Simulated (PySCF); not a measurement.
Run report: C$_{6}$H$_{10}$Ge, NMR shielding calculation

- system: C$_{6}$H$_{10}$Ge, SMILES [GeH3][C@@H]1C=CC=CC1
- method: GIAO PBE0/pcSseg-1 NMR shielding, non-relativistic, gas phase (PySCF 2.14.0)

The geometry comes from this level: GFN2-xTB. Figures and captions count atoms from 1; the log counts them from 0 in places.

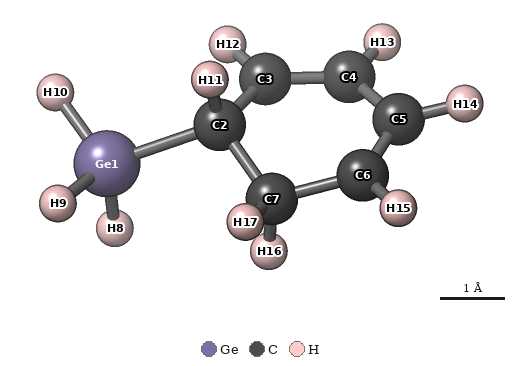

Figure 1. The structure as given in the input (ball-and-stick view, seen at a tilt; atoms are numbered from 1 in the order of the input). Sticks mark near contacts. Bond lengths as drawn: C–C 1.33 to 1.53 Å, C–Ge 1.99 Å, C–H 1.08 to 1.10 Å and Ge–H 1.50 Å.

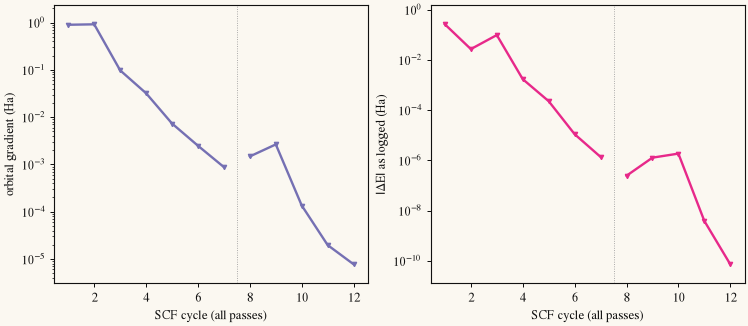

Figure 2. Convergence of the self-consistent field: orbital gradient and size of the energy change against the SCF cycle. The dotted line marks the change from a coarse to the final integration grid. The first 7 cycles use a coarse grid, the final grid takes over at cycle 8, and the field converges after 12 cycles in all.

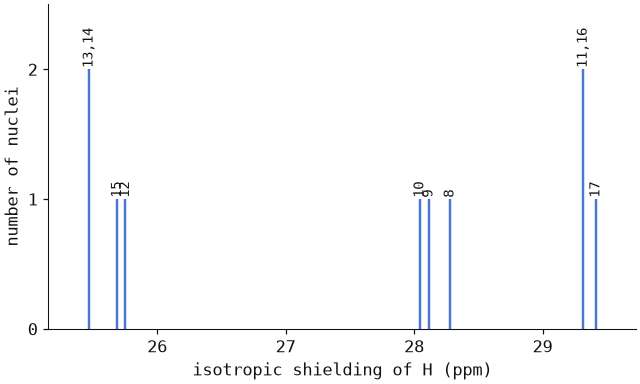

Figure 3. Isotropic shieldings of the hydrogen nuclei in this fixed geometry, labelled by atom number; shielding grows to the right, so chemical shift grows to the left. The least shielded is H13 (25.4 ppm), the most shielded H17 (29.4 ppm).

The input and output of the run follow.

Input
```
{"job": {"xc": "PBE0", "basis": "pcSseg-1", "kind": "nmr", "pop": false}, "charge": 0, "multiplicity": 1}
Ge     2.434315    -0.325576    -0.119313
C      0.586825     0.234735     0.348464
C     -0.199077    -0.903302     0.926788
C     -1.525716    -0.948754     0.821165
C     -2.245566     0.109547     0.138103
C     -1.594804     0.975693    -0.635261
C     -0.121348     0.827776    -0.870427
H      2.423672    -1.341666    -1.217865
H      3.265097     0.826541    -0.594026
H      3.137960    -0.936826     1.052875
H      0.662158     1.006327     1.129806
H      0.345787    -1.652463     1.487495
H     -2.097685    -1.750820     1.264536
H     -3.313941     0.172234     0.282930
H     -2.109490     1.766523    -1.161236
H      0.017914     0.161970    -1.734519
H      0.326901     1.790091    -1.129424
```

The first line tells a small driver script what to run in PySCF; the rest is the geometry in Å.

Launched with:
```bash
OMP_NUM_THREADS=1 python <driver script> task.json out
```

What the program printed
```
coarse grid: 63216 points
cycle   1  E = -2310.7399838532  dE =  2.605e-01  |g| = 8.981e-01  |ddm| = 3.911e+00
cycle   2  E = -2310.7131343495  dE =  2.685e-02  |g| = 9.175e-01  |ddm| = 1.083e+00
cycle   3  E = -2310.8104974716  dE = -9.736e-02  |g| = 9.767e-02  |ddm| = 6.948e-01
cycle   4  E = -2310.8122058912  dE = -1.708e-03  |g| = 3.201e-02  |ddm| = 1.194e-01
cycle   5  E = -2310.8124323673  dE = -2.265e-04  |g| = 7.323e-03  |ddm| = 3.250e-02
cycle   6  E = -2310.8124433577  dE = -1.099e-05  |g| = 2.484e-03  |ddm| = 8.225e-03
cycle   7  E = -2310.8124447242  dE = -1.366e-06  |g| = 8.774e-04  |ddm| = 2.880e-03
final grid: 134008 points
cycle   8  E = -2310.8123415038  dE =  2.428e-07  |g| = 1.478e-03  |ddm| = 3.754e-03
cycle   9  E = -2310.8123402270  dE =  1.277e-06  |g| = 2.651e-03  |ddm| = 3.808e-03
cycle  10  E = -2310.8123420773  dE = -1.850e-06  |g| = 1.352e-04  |ddm| = 2.403e-03
cycle  11  E = -2310.8123420811  dE = -3.849e-09  |g| = 1.968e-05  |ddm| = 1.229e-04
cycle  12  E = -2310.8123420812  dE = -7.230e-11  |g| = 7.728e-06  |ddm| = 2.911e-05
converged SCF energy = -2310.8123420812

GIAO shielding tensors (ppm)
atom      isotropic    diamagn.    paramagn.     s11        s22        s33       span
  0 Ge    1543.926    2755.096   -1211.171   1442.600   1493.091   1696.086    253.486
  1 C      164.368     248.256     -83.888    152.569    164.057    176.477     23.908
  2 C       51.209     254.786    -203.577    -53.400     54.807    152.220    205.620
  3 C       54.587     252.586    -197.999    -63.110     62.882    163.988    227.098
  4 C       55.005     252.980    -197.976    -62.752     61.825    165.941    228.694
  5 C       54.091     254.318    -200.227    -48.743     52.302    158.714    207.457
  6 C      157.207     247.139     -89.932    140.594    161.681    169.347     28.754
  7 H       28.279      29.121      -0.842     22.121     23.730     38.986     16.865
  8 H       28.116      29.027      -0.912     21.224     23.221     39.902     18.678
  9 H       28.044      29.149      -1.104     21.442     22.699     39.992     18.550
 10 H       29.295      31.036      -1.741     25.664     27.550     34.671      9.008
 11 H       25.752      32.029      -6.277     22.346     24.560     30.350      8.004
 12 H       25.445      30.462      -5.017     23.707     24.149     28.480      4.772
 13 H       25.492      29.598      -4.106     24.016     24.512     27.949      3.933
 14 H       25.690      30.042      -4.352     23.336     26.386     27.348      4.011
 15 H       29.336      30.739      -1.403     23.433     30.402     34.173     10.739
 16 H       29.414      31.015      -1.601     24.249     29.324     34.670     10.422
```

Key numbers

| quantity | value |
| --- | --- |
| outcome | converged |
| total energy | −2310.812342 hartree |
| HOMO | −6.28 eV |
| LUMO | −0.85 eV |
| dipole moment | 0.48 D |
| isotropic shielding, Ge | 1543.9 ppm |
| isotropic shielding, C | 51.2 to 164.4 ppm |
| isotropic shielding, H | 25.4 to 29.4 ppm |
| hardware | 1 CPU thread, shared host |
| wall time | 27 s |
| peak memory | 0.94 GiB |

Notes

Spin–orbit coupling is left out, which matters for the heavy atoms.

Hardware used: one thread of Arm Neoverse V1. The machine was shared with other jobs.
